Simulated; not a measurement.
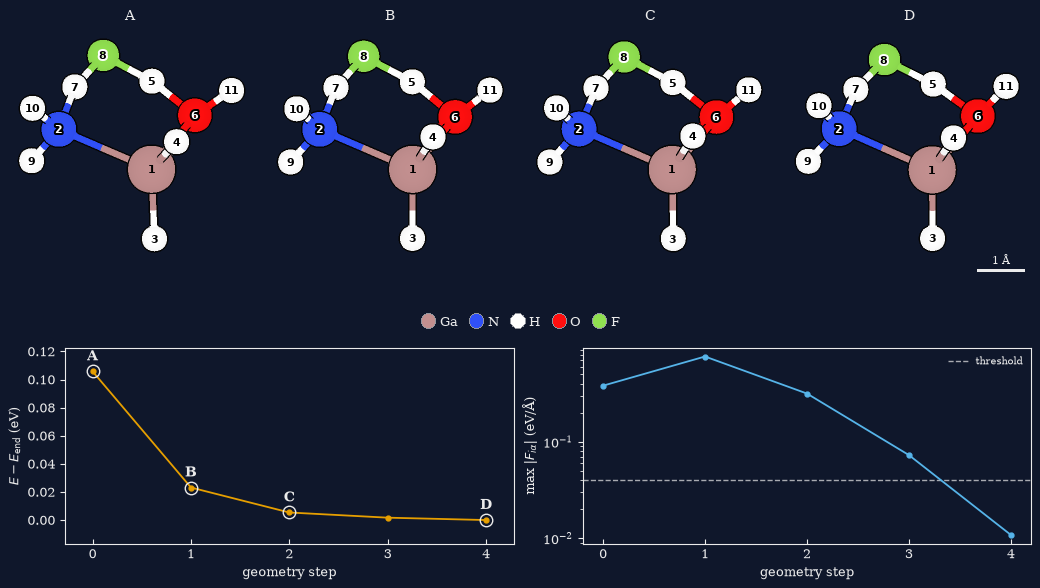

Frames of a constrained relaxation of GaNH7OF, marked on the history of the run. Style: ball-and-stick. Shown from a free direction.

The reaction that was planned forms Ga1–O6, H5–F8, N2–H7 and breaks Ga1–N2, H5–O6, H7–F8 (atoms numbered from 1 in input order).

Level of theory: RKS PBE0-D4/def2-SVP.

Input file:
```yaml
crystal:
  periodic: [false, false, false]
  atoms:
    - {symbol: Ga, position_ang: [-1.188000, 0.298500, -0.732900]}
    - {symbol: N, position_ang: [0.992700, 0.839500, -0.582200]}
    - {symbol: H, position_ang: [-1.456700, -0.394100, -2.085300]}
    - {symbol: H, position_ang: [-2.122800, 1.342500, -0.071900]}
    - {symbol: H, position_ang: [0.354700, -1.111600, 1.165600]}
    - {symbol: O, position_ang: [-0.844200, -1.261100, 0.770700]}
    - {symbol: H, position_ang: [1.410100, 0.094300, 0.445100]}
    - {symbol: F, position_ang: [1.478600, -0.718000, 1.335300]}
    - {symbol: H, position_ang: [1.530300, 0.529900, -1.386200]}
    - {symbol: H, position_ang: [1.235500, 1.806100, -0.395800]}
    - {symbol: H, position_ang: [-1.390100, -1.425900, 1.537500]}
basis:
  gaussian: {orbitals: def2-SVP}
hamiltonian: {xc: pbe0, dispersion: d4}
relax: {f_tol: 0.04, max_steps: 150, escape_saddle: false, constraints: [{distance: [0, 5]}, {distance: [4, 7]}, {distance: [1, 6]}, {distance: [0, 1]}, {distance: [4, 5]}, {distance: [6, 7]}]}
```

Run as
```bash
dft run in.yaml --threads 8 --pin off --events-out ev --progress --plain --max-ram 19148MiB
```

**What happens along the run?**

Over 4 geometry steps the energy falls by 0.106 eV. The largest force component left free by the constraints goes from 0.38 to 0.011 eV/Å. H11 moves most after the best rigid fit: 0.31 Å. Largest moves by element: H 0.31 Å, F 0.12 Å, O 0.08 Å, Ga 0.07 Å, N 0.02 Å. Near-neighbour distances that change, for instance: Ga1–H4 1.549 → 1.563 Å, Ga1–H3 1.543 → 1.556 Å, O6–H11 0.956 → 0.964 Å, N2–H10 1.014 → 1.019 Å. Bond angles that change, for instance: Ga1–O6–H11 125.7° → 109.5°, H3–Ga1–H4 124.8° → 133.4°, N2–Ga1–H4 113.2° → 106.9°. The run took 6 s on 8 threads of Intel Xeon Platinum 8375C @ 2.90GHz (shared host). From step 0 to 1: H11 moves most (0.15 Å), energy −0.083 eV. From step 1 to 2: H11 moves most (0.06 Å), energy −0.018 eV. From step 2 to 4: H11 moves most (0.12 Å), energy −0.005 eV.

| step | E − E(0), eV | largest force component, eV/Å |
| --- | --- | --- |
| 0 | 0.0000 | 0.3823 |
| 1 | -0.0827 | 0.7666 |
| 2 | -0.1004 | 0.3169 |
| 3 | -0.1041 | 0.0731 |
| 4 | -0.1058 | 0.0109 |
